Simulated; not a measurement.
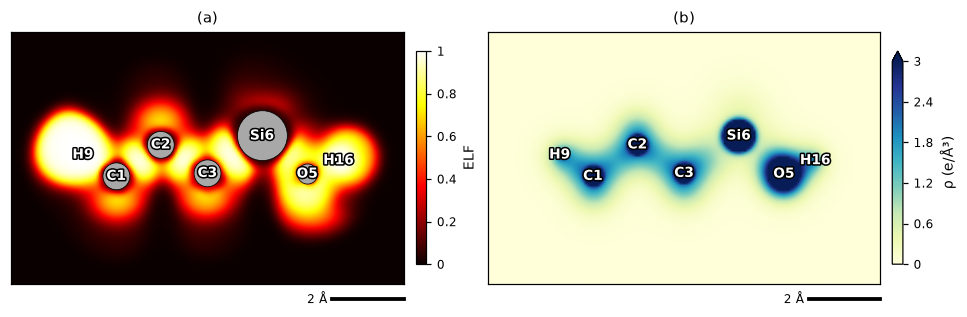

C3H10O2Si (SMILES CCC[SiH](O)O). (a) electron localisation function; (b) total electron density on the plane of atoms C2, C1 and H9. Grey discs cover the atomic cores in the ELF map.

Geometry: r2SCAN-D4/def2-SVP.

These are results of isolated molecule in a Gaussian basis; Kohn-Sham density functional theory, functional PBE0, not measurements.

```xyz
16

C     1.1456    0.2496   -1.8511
C    -0.0287   -0.4657   -1.1917
C    -0.3833    0.0947    0.1910
O    -3.1755   -0.7689   -0.0021
O    -2.1237    0.1325    2.3984
Si   -1.8427   -0.7378    1.0038
H     2.0549    0.1725   -1.2323
H     0.9312    1.3228   -1.9865
H     1.3770   -0.1740   -2.8415
H    -0.9175   -0.4093   -1.8464
H     0.1994   -1.5442   -1.1042
H     0.4851    0.0223    0.8729
H    -0.6057    1.1778    0.1221
H    -1.6110   -2.1790    1.3010
H    -3.4450    0.0824   -0.3677
H    -2.7994   -0.2186    2.9902
```

Q: Interpret the plot.

A: The section cuts through C, O, Si and H sites. C–C (1.52 Å): the density is about 1.6 e/Å³ at the midpoint; the ELF peaks at about 0.95 between the atoms (a covalent bond). Si–O (1.67 Å): ρ is about 1.1 e/Å³ halfway; the ELF peaks at about 0.90 between the atoms, as expected for a shared but strongly polarised pair. C–Si (1.87 Å): the density is about 1 e/Å³ at the midpoint; the ELF peaks at about 0.95 between the atoms, as expected for a shared electron pair. O–H (0.96 Å): ρ at the midpoint is about 3.6 e/Å³; the ELF climbs to about 1 towards the hydrogen, as it does in any bond to H: a covalent bond by its length. C–H (1.10 Å): the density is about 1.9 e/Å³ at the midpoint; the ELF climbs to about 1 towards the hydrogen (a covalent bond by its length). The ELF also peaks beside O5, away from the bonds: lone-pair regions.

The run behind this (16 atoms in its input) took 18 s of wall time on 2 threads of Intel Xeon at 2.5 GHz (Skylake/Cascade Lake). The command was `dft run input.yaml --threads 2 --pin off --max-ram 4350MiB --events-out events.jsonl --progress --plain --runs-dir runs`. The host was shared, and the program was a development build.
